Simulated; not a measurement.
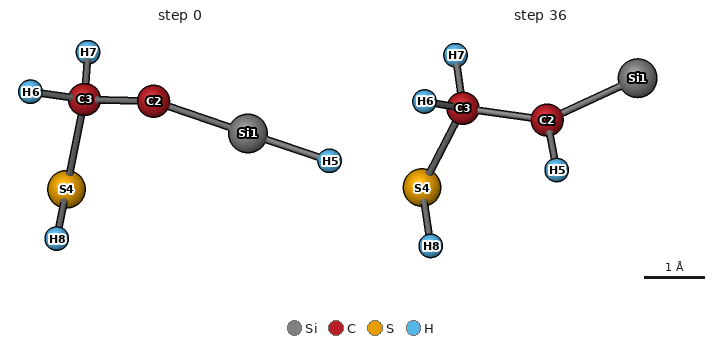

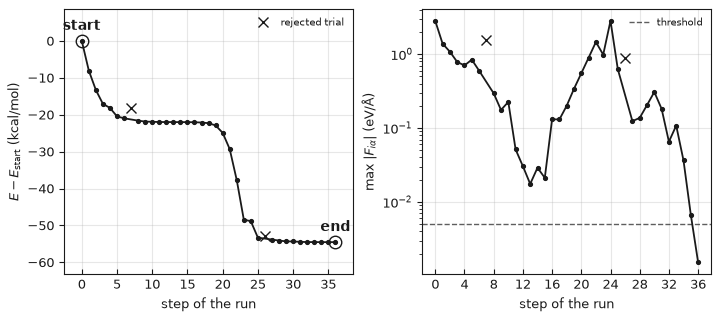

First and last geometry of a relaxation of C$_{2}$H$_{4}$SSi, with the history of the run. A ball-and-stick model, seen at a tilt.

The calculation used an electronic-structure code, RKS PBE0-D4/def2-TZVP.

Input
```yaml
crystal:
  periodic: [false, false, false]
  atoms:
    - {symbol: Si, position_ang: [-0.985030, 1.334040, -1.156750]}
    - {symbol: C, position_ang: [0.475660, 0.719160, -0.539630]}
    - {symbol: C, position_ang: [0.741590, -0.114410, 0.651590]}
    - {symbol: S, position_ang: [-0.409980, -1.548310, 0.962760]}
    - {symbol: H, position_ang: [-2.098800, 1.897870, -1.897830]}
    - {symbol: H, position_ang: [1.734420, -0.557530, 0.569670]}
    - {symbol: H, position_ang: [0.684180, 0.445890, 1.586920]}
    - {symbol: H, position_ang: [-0.142040, -2.176710, -0.176730]}
basis:
  gaussian: {orbitals: def2-TZVP}
hamiltonian: {xc: pbe0, dispersion: d4}
relax: {f_tol: 0.005, max_steps: 200}
```

Run as
```bash
dft run in.yaml --threads 2 --pin off --events-out ev --progress --plain --max-ram 4352MiB
```

> What do the curves and the structures tell?

It converged. The atom that moves furthest after the best rigid fit is H5 (2.29 Å). Largest moves by element: H 2.29 Å, Si 1.18 Å, C 0.80 Å, S 0.10 Å. Some distances before and after: C2–H5 3.140 → 1.104 Å, Si1–H5 1.452 → 2.292 Å, C3–S4 1.865 → 1.829 Å, S4–H8 1.329 → 1.342 Å. New bonds form, among them: C2–H5 (3.14 → 1.10 Å). Bonds break, among them: Si1–H5 (1.45 → 2.29 Å). Bond angles that change, for instance: Si1–C2–C3 130.6° → 138.6°, C2–C3–S4 117.2° → 114.5°, S4–C3–H6 105.2° → 107.9°. Among other motions, groups turn about C2–C3 by about 70°. Over 34 accepted moves (36 points after the start) the energy falls by 54.5 kcal/mol. The largest force component goes from 2.8 to 0.0015 eV/Å. The line search rejected the trial steps at points 7, 26 of the run, counted from 0.

```
step  E − E(0), kcal/mol  largest force component, eV/Å      note
   0                0.00                         2.8127          
   1               -8.05                         1.3896          
   2              -13.30                         1.0802          
   3              -17.05                         0.7855          
   4              -18.15                         0.7044          
   5              -20.45                         0.8441          
   6              -20.96                         0.5981          
   7              -18.13                         1.5336  rejected
   8              -21.60                         0.2951          
   9              -21.85                         0.1759          
  10              -21.91                         0.2258          
  11              -21.97                         0.0514          
  13              -21.99                         0.0175          
  14              -22.00                         0.0290          
  15              -22.01                         0.0212          
  17              -22.11                         0.1307          
  18              -22.29                         0.2004          
  20              -24.90                         0.5516          
  21              -29.30                         0.8963          
  22              -37.72                         1.4620          
  24              -48.86                         2.8314          
  25              -53.31                         0.6278          
  26              -52.91                         0.8998  rejected
  28              -54.11                         0.1374          
  29              -54.31                         0.2045          
  31              -54.44                         0.1822          
  32              -54.51                         0.0654          
  33              -54.51                         0.1080          
  35              -54.53                         0.0067          
  36              -54.53                         0.0015
```

Cost: the PBE0-D4/def2-TZVP relaxation behind this (8 atoms in its input) took 2.2 min of wall time on 2 threads of Arm Neoverse V1. The host was shared, so the time is rough. The program was a development build.
